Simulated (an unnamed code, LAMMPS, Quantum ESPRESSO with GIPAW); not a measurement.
# NMR parameters of a model of amorphous boron-doped silica, Si11B4O28, part 2 of 4

LAMMPS, the unnamed code and Quantum ESPRESSO with GIPAW; PBE.

So far: Making the glass; Relaxation by DFT.

### 3. Electric field gradients

Nuclei with spin above ½ feel the field gradient, which sets the width and offset of their lines. It is a ground-state property, so one SCF run gives it.

This step: DFT, PBE, plane waves, PAW, scalar-relativistic, field gradients; PAW set soft_1, on the relaxed atoms.

Input file input.yaml:

```yaml
crystal:
  lattice:
    - [8.94005907, 0.22198762, -0.0977539]
    - [0.22198762, 8.31874125, -0.09749424]
    - [-0.0977539, -0.09749424, 8.15736533]
  atoms:
    - { symbol: Si, position: [0.84599095, 0.87956373, 0.43916194] }
    - { symbol: Si, position: [0.07192302, 0.96917659, 0.20855218] }
[... 35 atom lines left out ...]
    - { symbol: O, position: [0.15745838, 0.88284387, 0.05256208] }
    - { symbol: O, position: [0.40398947, 0.80842166, 0.87020336] }
    - { symbol: O, position: [0.62956065, 0.12342745, 0.75478985] }
    - { symbol: O, position: [0.00963674, 0.36011213, 0.96525978] }
    - { symbol: O, position: [0.04070219, 0.6013896, 0.78117228] }
    - { symbol: O, position: [0.68120961, 0.81312609, 0.39221373] }
  symmetry: { detect: false }
kpoints:
  mp_grid: { grid: [2, 2, 2] }
scf:
  occupations: { method: fixed }
hamiltonian:
  xc: pbe
  pseudopotentials: { kind: paw, frozen_core: stored, paw: { folder: soft_1 } }
output:
  forces: true
  stress: true
  efg: { quadrupole_moments_barn: { B: 0.04059, O: -0.02558 } }
  write_density: true
  write_potential: true
  elf: true
  volumetric_format: npy
```

The run is started by

```sh
dft run input.yaml --threads 5 --pin off --max-ram 12800MiB --backend cpu --events-out ev --progress --plain --runs-dir out
```

Output:

```text
[... set-up, SCF cycles and energies left out ...]
--- PAW observables at the nuclei: V_zz in 10²¹ V/m², potentials from the cell's mean, atoms counted from 1 ---
  atom   1  Si V_zz =    -1.090796   η = 0.3924   by run symmetry: not_imposed
            electrostatic potential = -1352.544657 V   contact ρ = none
  atom   2  Si V_zz =    -1.672541   η = 0.9733   by run symmetry: not_imposed
            electrostatic potential = -1353.001486 V   contact ρ = none
  atom   3  Si V_zz =    -0.544811   η = 0.3498   by run symmetry: not_imposed
            electrostatic potential = -1352.601113 V   contact ρ = none
  atom   4  Si V_zz =    -1.468106   η = 0.9790   by run symmetry: not_imposed
            electrostatic potential = -1352.826905 V   contact ρ = none
  atom   5  Si V_zz =    -1.121122   η = 0.7429   by run symmetry: not_imposed
            electrostatic potential = -1353.066314 V   contact ρ = none
  atom   6  Si V_zz =    -1.520049   η = 0.4276   by run symmetry: not_imposed
            electrostatic potential = -1352.788933 V   contact ρ = none
  atom   7  Si V_zz =    +0.548382   η = 0.6672   by run symmetry: not_imposed
            electrostatic potential = -1352.667092 V   contact ρ = none
  atom   8  Si V_zz =    +2.852486   η = 0.4539   by run symmetry: not_imposed
            electrostatic potential = -1352.521586 V   contact ρ = none
  atom   9  Si V_zz =    +3.764192   η = 0.2211   by run symmetry: not_imposed
            electrostatic potential = -1352.406492 V   contact ρ = none
  atom  10  Si V_zz =    +1.807177   η = 0.1896   by run symmetry: not_imposed
            electrostatic potential = -1352.415547 V   contact ρ = none
  atom  11  Si V_zz =    +2.425480   η = 0.2715   by run symmetry: not_imposed
            electrostatic potential = -1352.845344 V   contact ρ = none
  atom  12  B  V_zz =    +2.575124   η = 0.0719   by run symmetry: not_imposed   C_q = +2.5274 MHz
            electrostatic potential = -318.101447 V   contact ρ = none
  atom  13  B  V_zz =    +2.577155   η = 0.1137   by run symmetry: not_imposed   C_q = +2.5294 MHz
            electrostatic potential = -318.086406 V   contact ρ = none
  atom  14  B  V_zz =    +2.410836   η = 0.1345   by run symmetry: not_imposed   C_q = +2.3661 MHz
            electrostatic potential = -318.204423 V   contact ρ = none
  atom  15  B  V_zz =    +2.367137   η = 0.0922   by run symmetry: not_imposed   C_q = +2.3233 MHz
            electrostatic potential = -318.141126 V   contact ρ = none
  atom  16  O  V_zz =   +10.276221   η = 0.1485   by run symmetry: not_imposed   C_q = -6.3561 MHz
            electrostatic potential = -617.527614 V   contact ρ = none
  atom  17  O  V_zz =   +10.795971   η = 0.6242   by run symmetry: not_imposed   C_q = -6.6775 MHz
            electrostatic potential = -617.311746 V   contact ρ = none
  atom  18  O  V_zz =    +8.659723   η = 0.2378   by run symmetry: not_imposed   C_q = -5.3562 MHz
            electrostatic potential = -617.696437 V   contact ρ = none
  atom  19  O  V_zz =    +8.635628   η = 0.3729   by run symmetry: not_imposed   C_q = -5.3413 MHz
            electrostatic potential = -617.586465 V   contact ρ = none
  atom  20  O  V_zz =    +9.898847   η = 0.3064   by run symmetry: not_imposed   C_q = -6.1227 MHz
            electrostatic potential = -617.324677 V   contact ρ = none
  atom  21  O  V_zz =   +10.838595   η = 0.3583   by run symmetry: not_imposed   C_q = -6.7039 MHz
            electrostatic potential = -617.357867 V   contact ρ = none
  atom  22  O  V_zz =    +9.211304   η = 0.3711   by run symmetry: not_imposed   C_q = -5.6974 MHz
            electrostatic potential = -617.463451 V   contact ρ = none
  atom  23  O  V_zz =   +11.087639   η = 0.1006   by run symmetry: not_imposed   C_q = -6.8579 MHz
            electrostatic potential = -617.355491 V   contact ρ = none
  atom  24  O  V_zz =    +9.985748   η = 0.2653   by run symmetry: not_imposed   C_q = -6.1764 MHz
            electrostatic potential = -617.440473 V   contact ρ = none
  atom  25  O  V_zz =    +9.098688   η = 0.3169   by run symmetry: not_imposed   C_q = -5.6277 MHz
[...]
atom  26  O  V_zz =   +11.062260   η = 0.3641   by run symmetry: not_imposed   C_q = -6.8422 MHz
[...]
atom  27  O  V_zz =   +10.843410   η = 0.2215   by run symmetry: not_imposed   C_q = -6.7069 MHz
[...]
atom  28  O  V_zz =   +10.788849   η = 0.5358   by run symmetry: not_imposed   C_q = -6.6731 MHz
[...]
atom  29  O  V_zz =    +9.617944   η = 0.2773   by run symmetry: not_imposed   C_q = -5.9489 MHz
[...]
atom  30  O  V_zz =   +11.303292   η = 0.1624   by run symmetry: not_imposed   C_q = -6.9913 MHz
[...]
atom  31  O  V_zz =    +8.823735   η = 0.4994   by run symmetry: not_imposed   C_q = -5.4577 MHz
[...]
atom  32  O  V_zz =   +10.595916   η = 0.3517   by run symmetry: not_imposed   C_q = -6.5538 MHz
[...]
atom  33  O  V_zz =    +8.893079   η = 0.5410   by run symmetry: not_imposed   C_q = -5.5006 MHz
[...]
atom  34  O  V_zz =    +9.252936   η = 0.2679   by run symmetry: not_imposed   C_q = -5.7231 MHz
[...]
atom  35  O  V_zz =   +11.073379   η = 0.0921   by run symmetry: not_imposed   C_q = -6.8491 MHz
[...]
atom  36  O  V_zz =    +9.628159   η = 0.5214   by run symmetry: not_imposed   C_q = -5.9552 MHz
            electrostatic potential = -617.513889 V   contact ρ = none
  atom  37  O  V_zz =   +11.171181   η = 0.5936   by run symmetry: not_imposed   C_q = -6.9096 MHz
            electrostatic potential = -617.311222 V   contact ρ = none
  atom  38  O  V_zz =   +10.970448   η = 0.0459   by run symmetry: not_imposed   C_q = -6.7855 MHz
            electrostatic potential = -617.358074 V   contact ρ = none
  atom  39  O  V_zz =   +11.616852   η = 0.1330   by run symmetry: not_imposed   C_q = -7.1853 MHz
            electrostatic potential = -617.307381 V   contact ρ = none
  atom  40  O  V_zz =   +10.447527   η = 0.3572   by run symmetry: not_imposed   C_q = -6.4620 MHz
            electrostatic potential = -617.333252 V   contact ρ = none
  atom  41  O  V_zz =   +11.172095   η = 0.6363   by run symmetry: not_imposed   C_q = -6.9102 MHz
            electrostatic potential = -617.408609 V   contact ρ = none
  atom  42  O  V_zz =   +11.075684   η = 0.4364   by run symmetry: not_imposed   C_q = -6.8506 MHz
            electrostatic potential = -617.484743 V   contact ρ = none
  atom  43  O  V_zz =   +11.000157   η = 0.1141   by run symmetry: not_imposed   C_q = -6.8038 MHz
            electrostatic potential = -617.425343 V   contact ρ = none
--- Band table (eV; the first three rows and the last of 8) ---
[...]
```

The job ended after 20 s (5 threads of Intel Xeon at 2.30GHz, shared host; peak memory 2.5 GiB).

The largest coupling is 7.2 MHz, on O39 (bridging Si-O-Si).

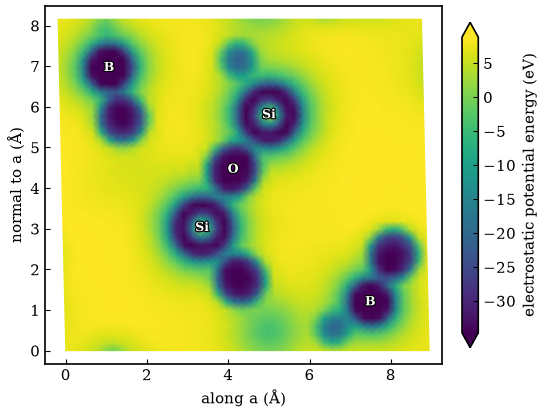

Electrostatic potential energy in the ac plane at fractional y = 0.193, with atoms of Si and B and O within 0.2 Å of it. With pseudopotentials it is smooth inside the atoms' cores, unlike the true potential. The map starts off the cell's origin, so that atoms lie inside it.

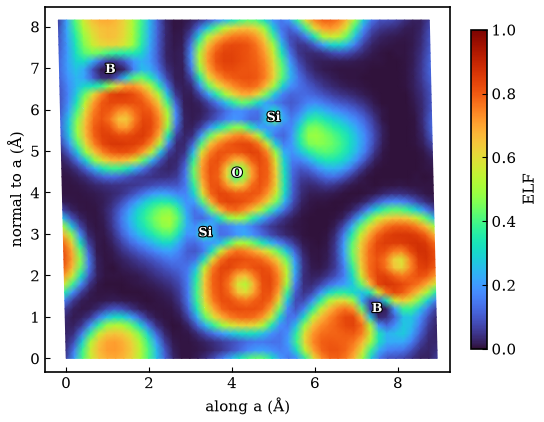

ELF in the ac plane at fractional y = 0.193, with atoms of Si and B and O within 0.2 Å of it. It is the smooth field of the valence electrons, not physical close to the nuclei. The map starts off the cell's origin, so that atoms lie inside it.

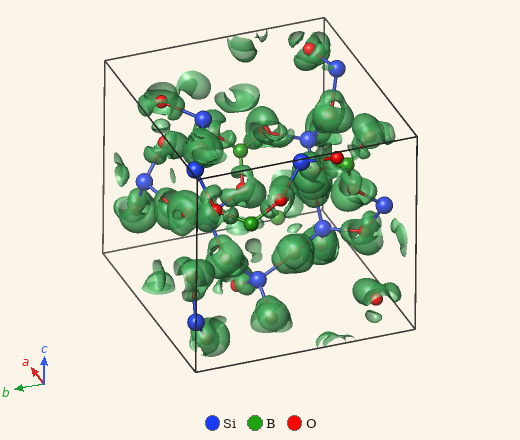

Surface of ELF = 0.81. Bonds to atoms that aren't drawn are left out.

### 4. Ground state in pw.x

gipaw.x reads the ground state of pw.x, so the SCF is repeated there with files that carry the core reconstruction and a tight threshold. One k-point at (¼, ¼, ¼) stands for the zone, which converges faster than Γ at the same cost.

A patched development version of Quantum ESPRESSO. The PAW files were made with ld1.x from the pslibrary 1.0.0 recipes, with GIPAW reconstruction switched on.

Input file scf.in:

```
&control
  calculation = 'scf'
  prefix = 'x'
  outdir = './tmp/'
  pseudo_dir = './'
/
&system
  ibrav = 0
  nat = 43
  ntyp = 3
  ecutwfc = 50
  ecutrho = 330
  nbnd = 112
  nosym = .true.
/
&electrons
  conv_thr = 1.0d-09
  mixing_beta = 0.7
  electron_maxstep = 100
/
ATOMIC_SPECIES
  Si 28.085 Si.pbe-n-kjpaw_psl.1.0.0-gipaw.UPF
  B 10.810 B.pbe-n-kjpaw_psl.1.0.0-gipaw.UPF
  O 15.999 O.pbe-n-kjpaw_psl.1.0.0-gipaw.UPF
CELL_PARAMETERS angstrom
  8.94005907 0.22198762 -0.09775390
  0.22198762 8.31874125 -0.09749424
  -0.09775390 -0.09749424 8.15736533
ATOMIC_POSITIONS crystal
  Si 0.84599095 0.87956373 0.43916194
  Si 0.07192302 0.96917659 0.20855218
  Si 0.24254872 0.90703233 0.88032506
  Si 0.40647685 0.54518343 0.12831371
  Si 0.32516824 0.00721545 0.44426966
  Si 0.51664719 0.20426618 0.24952663
  Si 0.13600038 0.46839542 0.88900284
  Si 0.57485421 0.73040014 0.89796557
  Si 0.70766285 0.19297145 0.59011033
  Si 0.69925650 0.07017749 0.93636778
  Si 0.52503194 0.72700216 0.42302779
  B 0.66317087 0.52092305 0.63290628
  B 0.97503465 0.21508772 1.02472718
  B 0.27107637 0.20281271 0.73154995
  B 0.03750910 0.73680578 0.68904536
  O 0.42524273 0.37236980 0.21379018
  O 0.74819228 0.37823962 0.64598434
  O 0.16393887 0.94916364 0.38124234
  O 0.40034176 0.06336566 0.27456728
  O 0.26496700 0.09975992 0.86064095
  O 0.83911814 0.05750658 0.53580169
  O 0.56863473 0.55020629 0.49989760
  O 0.24602031 0.54948998 0.02781603
  O 0.13277825 0.85739709 0.72625833
  O 0.55182886 0.57777433 0.01664121
  O 0.93674914 0.75095428 0.55908646
  O 0.67971544 0.87714192 0.95762199
  O 0.66811298 0.64364710 0.74852245
  O 0.41308775 0.68944642 0.26719900
  O 0.60559880 0.21297196 0.42453124
  O 0.04301343 0.16071295 0.16695129
  O 0.30537112 0.15607806 0.57479538
  O 0.42475552 0.86034747 0.52992399
  O 0.91631550 0.88847945 0.25554922
  O 0.61959149 0.16380516 0.09103898
  O 0.24215679 0.36389984 0.76042034
  O 0.87362925 0.12029906 0.94121738
  O 0.15745838 0.88284387 0.05256208
  O 0.40398947 0.80842166 0.87020336
  O 0.62956065 0.12342745 0.75478985
  O 0.00963674 0.36011213 0.96525978
  O 0.04070219 0.60138960 0.78117228
  O 0.68120961 0.81312609 0.39221373
K_POINTS crystal
  1
  0.25 0.25 0.25 1
```

The run is started by

```sh
mpirun -np 5 pw.x -in scf.in > scf.out
```

Output:

```text
bravais-lattice index     =            0
     lattice parameter (alat)  =      16.9005  a.u.
     unit-cell volume          =    4090.1747 (a.u.)^3
     number of atoms/cell      =           43
     number of atomic types    =            3
     number of electrons       =       224.00
     number of Kohn-Sham states=          112
     kinetic-energy cutoff     =      50.0000  Ry
     charge density cutoff     =     330.0000  Ry
     scf convergence threshold =      1.0E-09
     mixing beta               =       0.7000
     number of iterations used =            8  plain     mixing
     Exchange-correlation= SLA-PW-PBX-PBC
                           (   1   4   3   4   0   0   0)
[...]
Si                4.00    28.08500     Si( 1.00)
     B                 3.00    10.81000     B ( 1.00)
     O                 6.00    15.99900     O ( 1.00)

     No symmetry found
[...]
number of k points=     1
[...]
Dense  grid:   414071 G-vectors     FFT dimensions: ( 100,  96,  90)

     Smooth grid:   195345 G-vectors     FFT dimensions: (  80,  72,  72)

     Check: negative core charge=   -0.000003

     Initial potential from superposition of free atoms

     starting charge     223.9927, renormalised to     224.0000
     Starting wfcs are  172 randomized atomic wfcs

     Self-consistent Calculation

     iteration #  1     ecut=    50.00 Ry     beta= 0.70
     Davidson diagonalization with overlap
     ethr =  1.00E-02,  avg # of iterations =  2.0

     negative rho (up, down):  7.898E-05 0.000E+00

     total energy              =   -1721.90386496 Ry
     estimated scf accuracy    <      12.85174425 Ry

     iteration #  2     ecut=    50.00 Ry     beta= 0.70
     Davidson diagonalization with overlap
     ethr =  5.74E-03,  avg # of iterations =  7.0

     negative rho (up, down):  9.445E-05 0.000E+00

     total energy              =   -1729.70768333 Ry
     estimated scf accuracy    <       4.32024149 Ry

     iteration #  3     ecut=    50.00 Ry     beta= 0.70
     Davidson diagonalization with overlap
     ethr =  1.93E-03,  avg # of iterations =  2.0

     negative rho (up, down):  1.084E-05 0.000E+00

     total energy              =   -1729.53084111 Ry
     estimated scf accuracy    <       1.35122287 Ry

     iteration #  4     ecut=    50.00 Ry     beta= 0.70
     Davidson diagonalization with overlap
     ethr =  6.03E-04,  avg # of iterations =  5.0

     negative rho (up, down):  1.158E-04 0.000E+00

     total energy              =   -1730.52518479 Ry
     estimated scf accuracy    <       0.29643724 Ry

     iteration #  5     ecut=    50.00 Ry     beta= 0.70
     Davidson diagonalization with overlap
     ethr =  1.32E-04,  avg # of iterations =  5.0

     negative rho (up, down):  2.372E-04 0.000E+00

     total energy              =   -1730.65769037 Ry
     estimated scf accuracy    <       0.01227295 Ry

     iteration #  6     ecut=    50.00 Ry     beta= 0.70
     Davidson diagonalization with overlap
     ethr =  5.48E-06,  avg # of iterations = 13.0

     negative rho (up, down):  2.030E-04 0.000E+00

     total energy              =   -1730.67939866 Ry
     estimated scf accuracy    <       0.16630182 Ry

[...]
total energy              =   -1730.68181228 Ry
[...]
iteration # 24     ecut=    50.00 Ry     beta= 0.70
     Davidson diagonalization with overlap
     ethr =  2.82E-12,  avg # of iterations =  2.0

     negative rho (up, down):  2.931E-04 0.000E+00

     total energy              =   -1730.68181228 Ry
     estimated scf accuracy    <          1.0E-09 Ry

     iteration # 25     ecut=    50.00 Ry     beta= 0.70
     Davidson diagonalization with overlap
     ethr =  4.61E-13,  avg # of iterations =  8.0

     negative rho (up, down):  2.931E-04 0.000E+00

     total energy              =   -1730.68181229 Ry
     estimated scf accuracy    <          1.3E-09 Ry

     iteration # 26     ecut=    50.00 Ry     beta= 0.70
     Davidson diagonalization with overlap
     ethr =  4.61E-13,  avg # of iterations =  1.0

     negative rho (up, down):  2.931E-04 0.000E+00

     End of self-consistent calculation
     [one-electron energies left out]

!    total energy              =   -1730.68181229 Ry
     total all-electron energy =    -10798.156550 Ry
     estimated scf accuracy    <          7.9E-10 Ry

     The total energy is the sum of the following terms:
     one-electron contribution =    -753.16998366 Ry
     hartree contribution      =     490.74357933 Ry
     xc contribution           =    -293.10989772 Ry
     ewald contribution        =    -495.04085259 Ry
     one-center paw contrib.   =    -680.10465765 Ry

     convergence has been achieved in  26 iterations
[...]
JOB DONE.
```

(Continued in part 3 of 4.)

[Banner, clock, file and message-heading lines were taken out of the pw.x and gipaw.x logs.]

[Logs are printed without paths, hosts, clocks, repeated set-up lines and the standing remarks that a program may print on its own settings, such as how far it seeks lower states.]

[Hosts, paths, dates, database ids (printed as entryN), source tags and the programs' standing remarks are cut or masked in the printed files.]

[Where a shifted k mesh is named, it is that of the shielding runs; field gradients and relaxations by the unnamed code can have run on the unshifted mesh.]

[This study's Quantum ESPRESSO runs used a patched development version (8.0dev).]
